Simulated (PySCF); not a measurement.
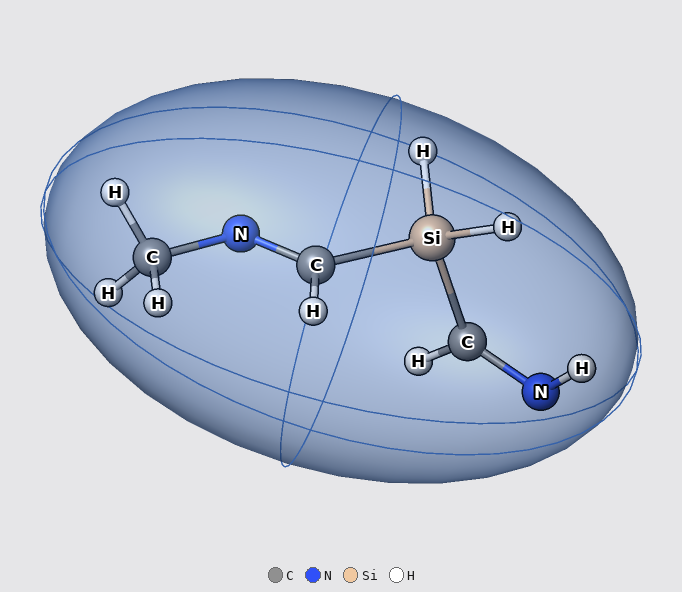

The ellipsoid shows the static dipole polarisability: its half-axes are proportional to the principal values. The geometry was computed by an optimisation with PBE0-D3(BJ)/def2-SVP. No frequency run is at hand to confirm it as a minimum. Method: ωB97X-D/def2-SVPD (PySCF 2.14.0).

Question: How large and how anisotropic is the polarisability?

Answer: Principal values 68.4, 69.0, 110.0 bohr³; mean 82.5 bohr³ (12.22 Å³); anisotropy 41.3 bohr³, so the longest axis is 1.61 times the shortest.

Timing: the TDDFT wB97X-D/def2-SVPD run behind this (14 atoms in its input) took 88 s on one thread of Arm Neoverse V2, with a peak memory of 0.9 GiB. The host was shared with other jobs.
